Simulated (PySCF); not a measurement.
## Electronic structure of C₅H₁₁NOSi₂ in real space

The calculation's input:

```
{"job": {"kind": "nmr", "xc": "PBE0", "basis": "pcSseg-1"}, "charge": 0, "multiplicity": 1}
C      3.829820     1.341162     0.800053
C      2.701425     0.691450     0.151750
C      1.775738     0.134294    -0.403733
C      0.634331    -0.528620    -1.016206
C     -0.500464     0.469810    -1.374784
Si    -1.417972     0.867169     0.233780
N     -0.694305     2.204643     1.026223
O     -1.243930    -0.633560     1.000967
Si    -0.169633    -1.692406     0.283749
H      3.503233     2.196648     1.412300
H      4.363944     0.643770     1.464885
H      4.552917     1.720601     0.060761
H      0.965872    -1.092278    -1.905637
H     -1.208608    -0.016515    -2.068014
H     -0.106304     1.362480    -1.884743
H     -2.873398     1.145774     0.112584
H     -1.115538     2.603385     1.857516
H      0.319744     2.235129     1.073972
H      0.807011    -2.238060     1.265722
H     -0.897797    -2.816093    -0.382928
```

Launched as:

```sh
OMP_NUM_THREADS=1 python probes_run.py task.json out
```

Geometry: PBE0-D3(BJ)/def2-SVP.

These are results of PySCF 2.14.0, PBE0/pcSseg-1, SCF density, gas phase, non-relativistic, not measurements.

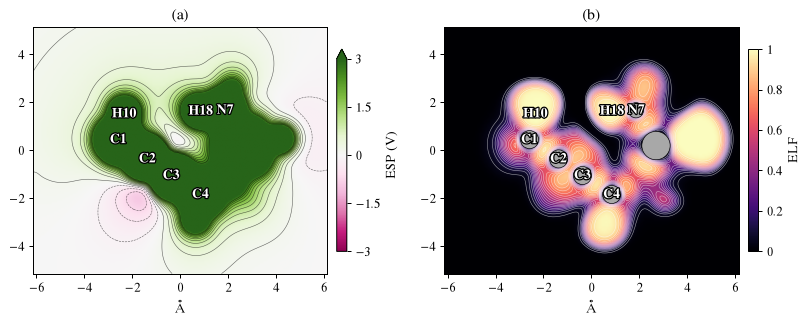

Figure 1. (a) electrostatic potential; (b) electron localisation function on the plane of atoms C2, C1 and H10. Grey discs cover the atomic cores in the ELF map.

Interpret the plot.

The plane passes through C, N and H nuclei.
C–C (1.21 Å): the ELF peaks at about 0.80 between the atoms: a short, multiple covalent bond.
N–H (1.02 Å): the ELF climbs to about 1 towards the hydrogen, as it does in any bond to H: an ordinary covalent bond to hydrogen.
C–H (1.10 Å): the ELF climbs to about 1 towards the hydrogen: an ordinary covalent bond to hydrogen.
In this plane, outside the dense part of the molecule, the potential is most negative (−0.9 V) near C2.

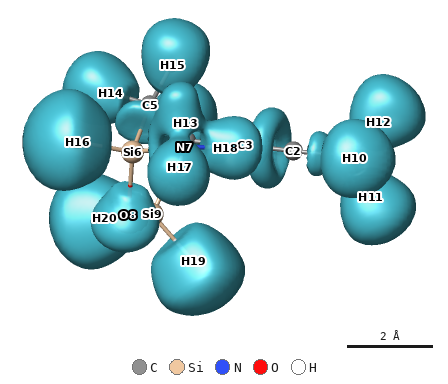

Figure 2. Isosurface of the ELF at 0.8 (cyan), seen from one side. Only the valence region is drawn (cores and ρ < 0.01 e/Å³ removed).

Identify the bonds, lone pairs and shells in this picture.

At this value the surface marks out four regions between bonded C–C atoms (shared pairs), two regions between bonded C–Si atoms (shared pairs), nine regions around hydrogen nuclei, one region wrapped around O (its lone pairs, merged into a ring or cap) and one joined region spread over several atoms (H, N), in which their bonds and any lone pairs are merged.


 Si–O (1.67 Å): the ELF peaks at about 0.85 between the atoms: a shared but strongly polarised pair.

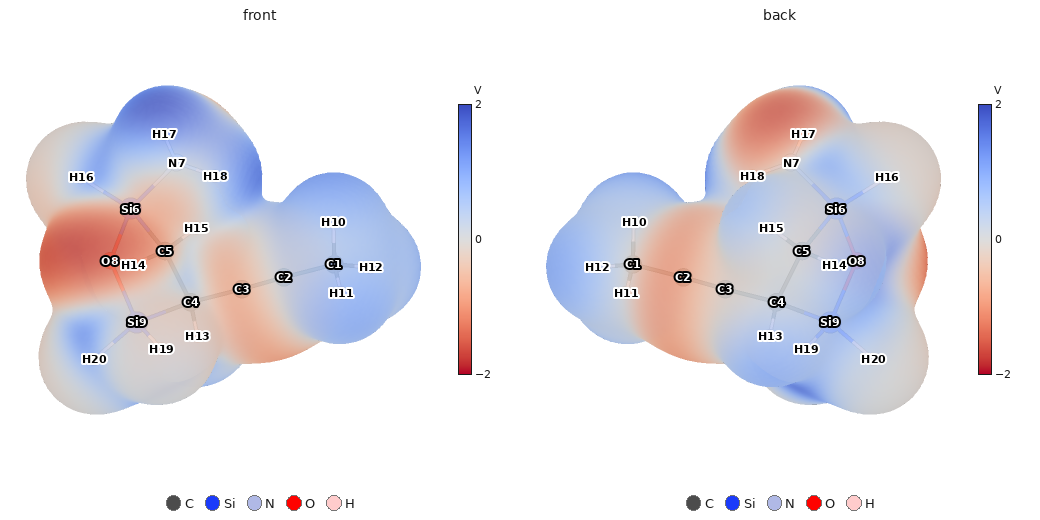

Figure 3. The electrostatic potential painted on the density surface at 0.002 e/bohr³, seen from the front and from behind; red is negative and blue positive.

Describe the electrostatic potential map.

The most negative region (about −1.5 V) lies over O8, the most positive (about +1.6 V) over H17. O8 is a likely acceptor of a hydrogen bond.

How polar is the molecule by this calculation?

Its dipole moment is 1.80 D.

Time and hardware: the PBE0/pcSseg-1 NMR shielding run behind this (20 atoms in its input) took 1.7 min of wall time on one thread of Arm Neoverse N1, with a peak memory of 1 GiB. The host was shared with other jobs.
